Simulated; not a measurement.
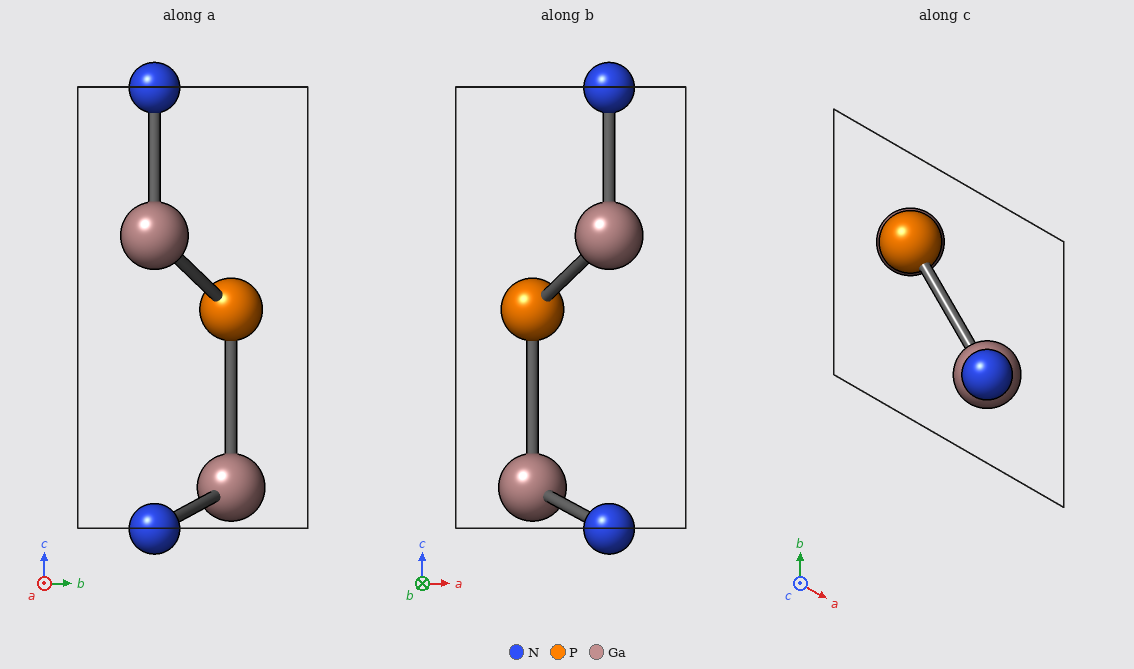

Crystal structure, ball-and-stick style, seen along the a axis, along the b axis and along the c axis. The box is the conventional unit cell; atoms on or close to its faces, edges and corners are drawn wherever they repeat.

Lattice parameters: a = 3.5136 Å, b = 3.5136 Å, c = 5.8369 Å, α = 90.000°, β = 90.000°, γ = 120.000°.

Give the atomic positions as a CIF with its space group and independent sites, with free fractional coordinates to two decimals.

Answer.
```cif
data_structure
_symmetry_space_group_name_H-M 'P 3 m 1'
_symmetry_Int_Tables_number 156
_cell_length_a 3.5136
_cell_length_b 3.5136
_cell_length_c 5.8369
_cell_angle_alpha 90.000
_cell_angle_beta 90.000
_cell_angle_gamma 120.000
_cell_volume 62.41
loop_
_atom_site_label
_atom_site_type_symbol
_atom_site_symmetry_multiplicity
_atom_site_Wyckoff_symbol
_atom_site_fract_x
_atom_site_fract_y
_atom_site_fract_z
_atom_site_occupancy
N1 N 1 c 0.6667 0.3333 0.00 1
P1 P 1 b 0.3333 0.6667 0.50 1
Ga1 Ga 1 c 0.6667 0.3333 0.66 1
Ga2 Ga 1 b 0.3333 0.6667 0.09 1
```

Origin of the cell: a structure type filled with these elements by a generator (whether the compound takes this form wasn't checked). Earlier steps of the study may have refined or changed the cell and positions. It went into a calculation with the program.
